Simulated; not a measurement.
Run report: BBrF2, frequency calculation

The run: frequency calculation of BBrF2, SMILES FB(F)Br. Method and program: MP2/6-31G*, RHF.

The geometry was optimised with MP2/6-31G*.

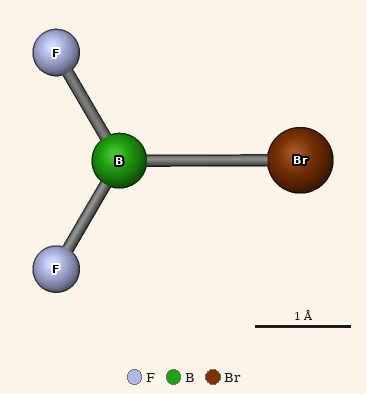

The structure as given in the input (ball-and-stick view, seen at a tilt). Bond lengths as drawn: B–Br 1.91 Å and B–F 1.32 Å.

## The input
```yaml
basis:
  gaussian: {orbitals: "6-31G*"}
crystal:
  periodic: [false, false, false]
  atoms:
    - {symbol: F, position_ang: [-0.212626, -1.378198, -0.110111]}
    - {symbol: B, position_ang: [-0.127055, -0.062892, -0.022615]}
    - {symbol: F, position_ang: [-1.219844, 0.669159, -0.144852]}
    - {symbol: Br, position_ang: [1.559526, 0.771931, 0.277577]}
correlation: {method: mp2}
phonons: {temperatures: {t_min: 298.15, t_max: 298.15, t_step: 1}}
```

Run on 1 thread of Arm Neoverse V2, 24 GiB of memory available, shared host.

Command:
```bash
dft run molecule.yaml --threads 1 --pin off --max-ram 3480MiB --events-out events.jsonl --progress --plain --runs-dir runs
```

## Output
```
Functional definition: HF
  name "HF"
  exchange = exact_x
  correlation = 0
these checks for a lower state are left out or cut short: cluster_reference
781 factors; integrals over basis functions are off by at most 1.8e-4 eV
mean field evaluation 1: about -76076.3149 eV, gradient 3.2e1 eV
mean field evaluation 2: about -76076.3446 eV, gradient 3.2e1 eV
mean field evaluation 4: about -76078.3640 eV, gradient 2.0e0 eV
mean field evaluation 8: about -76078.3804 eV, gradient 1.2e-1 eV
mean field -76078.38049270 eV, -2795.8289153281 hartree, gradient 5.8e-6 eV, S^2 0.000000; 0 other end points of the search recorded, 0 dependent functions left out
12 core orbitals not correlated: weight in the atoms' cores, before any rotation towards them, 1.000 or more for the frozen orbitals, at most 0.000 for the correlated occupied ones
reference -76078.38049270 eV, -2795.8289153281 hartree; 17, 17 occupied and 51, 51 virtual orbitals, 781 factors
second order -18.43143973 eV of doubles, -0.00000000 eV of singles
the calculation of the forces begins
these checks for a lower state are left out or cut short: starts, cluster_reference, orbital_swaps, neighbouring_geometries, increment
781 factors; integrals over basis functions are off by at most 1.8e-4 eV
mean field evaluation 16: about -76078.3280 eV, gradient 3.5e-1 eV
mean field -76078.38049987 eV, -2795.8289155919 hartree, gradient 1.7e-6 eV, S^2 0.000000; 0 other end points of the search recorded, 0 dependent functions left out
12 core orbitals not correlated: weight in the atoms' cores, before any rotation towards them, 1.000 or more for the frozen orbitals, at most 0.000 for the correlated occupied ones
reference -76078.38049987 eV, -2795.8289155919 hartree; 17, 17 occupied and 51, 51 virtual orbitals, 781 factors
second order -18.43141331 eV of doubles, -0.00000000 eV of singles
the calculation of the forces begins
these checks for a lower state are left out or cut short: starts, cluster_reference, orbital_swaps, neighbouring_geometries, increment
781 factors; integrals over basis functions are off by at most 1.8e-4 eV
mean field -76078.38043992 eV, -2795.8289133888 hartree, gradient 2.1e-6 eV, S^2 0.000000; 0 other end points of the search recorded, 0 dependent functions left out
12 core orbitals not correlated: weight in the atoms' cores, before any rotation towards them, 1.000 or more for the frozen orbitals, at most 0.000 for the correlated occupied ones
reference -76078.38043992 eV, -2795.8289133888 hartree; 17, 17 occupied and 51, 51 virtual orbitals, 781 factors
second order -18.43147331 eV of doubles, -0.00000000 eV of singles
the calculation of the forces begins
mean field evaluation 32: about -76078.3280 eV, gradient 3.4e-1 eV
these checks for a lower state are left out or cut short: starts, cluster_reference, orbital_swaps, neighbouring_geometries, increment
781 factors; integrals over basis functions are off by at most 1.8e-4 eV
mean field -76078.37825274 eV, -2795.8288330113 hartree, gradient 2.7e-6 eV, S^2 0.000000; 0 other end points of the search recorded, 0 dependent functions left out
12 core orbitals not correlated: weight in the atoms' cores, before any rotation towards them, 1.000 or more for the frozen orbitals, at most 0.000 for the correlated occupied ones
reference -76078.37825274 eV, -2795.8288330113 hartree; 17, 17 occupied and 51, 51 virtual orbitals, 781 factors
second order -18.43360474 eV of doubles, -0.00000000 eV of singles
the calculation of the forces begins
these checks for a lower state are left out or cut short: starts, cluster_reference, orbital_swaps, neighbouring_geometries, increment
781 factors; integrals over basis functions are off by at most 1.8e-4 eV
mean field -76078.38258376 eV, -2795.8289921732 hartree, gradient 2.7e-6 eV, S^2 0.000000; 0 other end points of the search recorded, 0 dependent functions left out
12 core orbitals not correlated: weight in the atoms' cores, before any rotation towards them, 1.000 or more for the frozen orbitals, at most 0.000 for the correlated occupied ones
reference -76078.38258376 eV, -2795.8289921732 hartree; 17, 17 occupied and 51, 51 virtual orbitals, 781 factors
second order -18.42927269 eV of doubles, -0.00000000 eV of singles
the calculation of the forces begins
these checks for a lower state are left out or cut short: starts, cluster_reference, orbital_swaps, neighbouring_geometries, increment
781 factors; integrals over basis functions are off by at most 1.8e-4 eV
mean field -76078.37867061 eV, -2795.8288483676 hartree, gradient 1.6e-6 eV, S^2 0.000000; 0 other end points of the search recorded, 0 dependent functions left out
12 core orbitals not correlated: weight in the atoms' cores, before any rotation towards them, 1.000 or more for the frozen orbitals, at most 0.000 for the correlated occupied ones
reference -76078.37867061 eV, -2795.8288483676 hartree; 17, 17 occupied and 51, 51 virtual orbitals, 781 factors
second order -18.43313542 eV of doubles, -0.00000000 eV of singles
the calculation of the forces begins
these checks for a lower state are left out or cut short: starts, cluster_reference, orbital_swaps, neighbouring_geometries, increment
781 factors; integrals over basis functions are off by at most 1.8e-4 eV
mean field -76078.38205831 eV, -2795.8289728636 hartree, gradient 3.3e-6 eV, S^2 0.000000; 0 other end points of the search recorded, 0 dependent functions left out
12 core orbitals not correlated: weight in the atoms' cores, before any rotation towards them, 1.000 or more for the frozen orbitals, at most 0.000 for the correlated occupied ones
reference -76078.38205831 eV, -2795.8289728636 hartree; 17, 17 occupied and 51, 51 virtual orbitals, 781 factors
second order -18.42974790 eV of doubles, -0.00000000 eV of singles
the calculation of the forces begins
mean field evaluation 64: about -76078.3295 eV, gradient 3.4e-1 eV
these checks for a lower state are left out or cut short: starts, cluster_reference, orbital_swaps, neighbouring_geometries, increment
781 factors; integrals over basis functions are off by at most 1.8e-4 eV
mean field -76078.38057667 eV, -2795.8289184140 hartree, gradient 1.3e-6 eV, S^2 0.000000; 0 other end points of the search recorded, 0 dependent functions left out
12 core orbitals not correlated: weight in the atoms' cores, before any rotation towards them, 1.000 or more for the frozen orbitals, at most 0.000 for the correlated occupied ones
reference -76078.38057667 eV, -2795.8289184140 hartree; 17, 17 occupied and 51, 51 virtual orbitals, 781 factors
second order -18.43133038 eV of doubles, -0.00000000 eV of singles
the calculation of the forces begins
these checks for a lower state are left out or cut short: starts, cluster_reference, orbital_swaps, neighbouring_geometries, increment
781 factors; integrals over basis functions are off by at most 1.8e-4 eV
mean field -76078.38035512 eV, -2795.8289102724 hartree, gradient 2.9e-6 eV, S^2 0.000000; 0 other end points of the search recorded, 0 dependent functions left out
12 core orbitals not correlated: weight in the atoms' cores, before any rotation towards them, 1.000 or more for the frozen orbitals, at most 0.000 for the correlated occupied ones
reference -76078.38035512 eV, -2795.8289102724 hartree; 17, 17 occupied and 51, 51 virtual orbitals, 781 factors
second order -18.43155182 eV of doubles, -0.00000000 eV of singles
the calculation of the forces begins
Total energy: -76096.81193243 eV, -2796.5062582451 hartree
Atom 0 at    -0.212626    -1.378198    -0.110111 Å, force    -0.000009    -0.000038    -0.000004 eV/Å
Atom 1 at    -0.127055    -0.062892    -0.022615 Å, force     0.000012     0.000006     0.000002 eV/Å
Atom 2 at    -1.219844     0.669159    -0.144852 Å, force    -0.000036     0.000016    -0.000004 eV/Å
Atom 3 at     1.559526     0.771931     0.277577 Å, force     0.000033     0.000016     0.000006 eV/Å
Dipole moment:    -0.019266    -0.009536    -0.003429 e Å
Vibrations: 304.22 358.21 582.58 638.21 1236.72 1482.31 cm⁻¹, zero-point energy 0.285303 eV
Checks for a lower state left out: cluster_reference
```

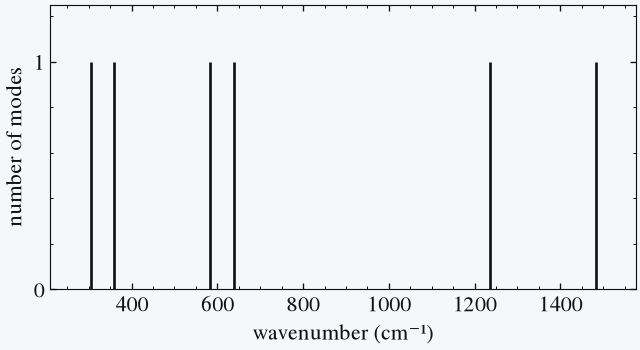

Harmonic vibrational wavenumbers from the force constants; neighbouring modes closer than 5 cm⁻¹ are counted in one stick. 6 modes from 304 to 1482 cm⁻¹, none imaginary.

## Results in brief

| quantity | value |
| --- | --- |
| outcome | converged |
| total energy | −2796.506258 hartree |
| SCF energy | −2795.828915 hartree |
| MP2 energy | −2796.506258 hartree |
| correlation energy | −0.677343 hartree |
| basis functions | 80 |
| largest force | 0.000 eV/Å |
| SCF solution under orbital rotations | stable |
| zero-point energy | 0.010485 hartree |
| wavenumbers, lowest and highest | 304 and 1482 cm⁻¹ |
| wall time | 25 s |
| peak memory | 0.16 GiB |
